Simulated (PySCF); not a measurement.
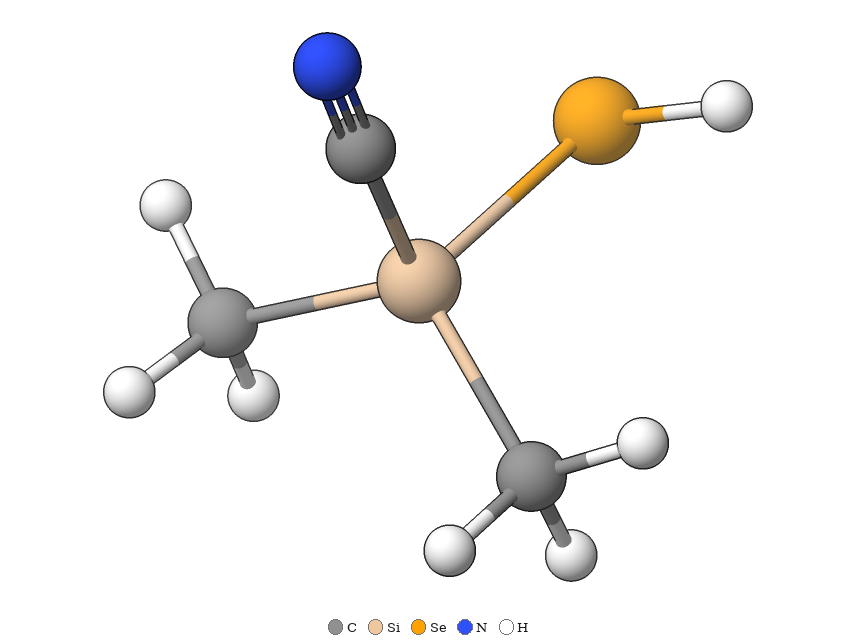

The computed structure is the end point of a GFN2-xTB optimisation. No frequency run is at hand to confirm it as a minimum. Method: CAM-B3LYP/def2-SVPD, gas phase (PySCF 2.14.0). Excitations: vertical, linear response.

### What is the lowest vertical singlet excitation?

5.33 eV.

### What is the brightest of the 8 lowest singlets?

7.35 eV.

### What is the mean static polarisability?

93.1 bohr³.

### Estimate the HOMO–LUMO gap.

8.79 eV.

The geometry is semi-empirical. Around Se, Si such bond lengths and angles can be off by a tenth of an ångström or more and by several degrees, and values that hang on the shape move with them.

Cost: the TDDFT CAM-B3LYP/def2-SVPD run behind this (13 atoms in its input) needed 76 s (wall time) on one thread of Arm Neoverse N1, with a peak memory of 0.92 GiB. The host was shared with other jobs.
